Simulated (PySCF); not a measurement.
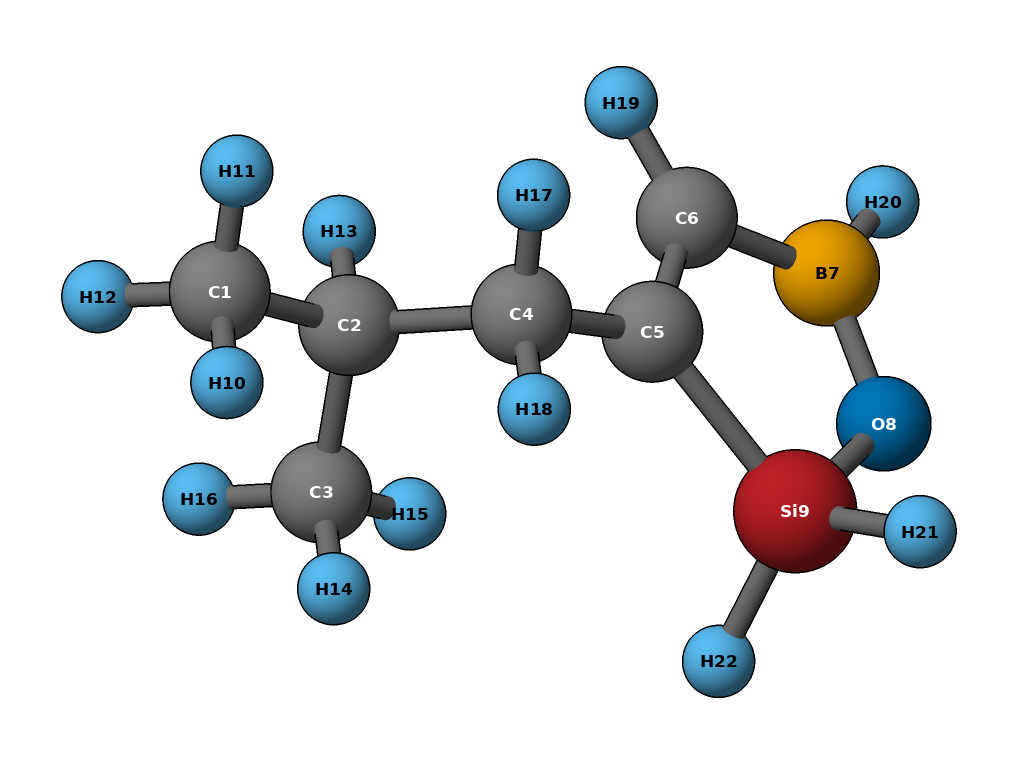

Computed geometry: GFN2-xTB optimisation. No frequency run is at hand to confirm it as a minimum. Level of theory: GIAO PBE0/pcSseg-1 NMR shielding, non-relativistic, gas phase (PySCF 2.14.0). Principal shieldings σ11 ≤ σ22 ≤ σ33, span Ω = σ33 − σ11, skew κ = 3(σiso − σ22)/Ω.

Give the shielding tensors of the Si atoms.

| atom | σ11 | σ22 | σ33 | σiso | Ω | κ |
| --- | --- | --- | --- | --- | --- | --- |
| Si9 | 292.3 | 341.9 | 427.7 | 354.0 | 135.4 | 0.27 |

Shieldings and span in ppm.

The geometry is semi-empirical. Around B, Si such bond lengths and angles can be off by a tenth of an ångström or more and by several degrees, and values that hang on the shape move with them.

Time and hardware: the PBE0/pcSseg-1 NMR shielding run behind this (22 atoms in its input) took 56 s (wall time) on one thread of Arm Neoverse V1, with a peak memory of 1 GiB. The host was shared, so the time is rough.
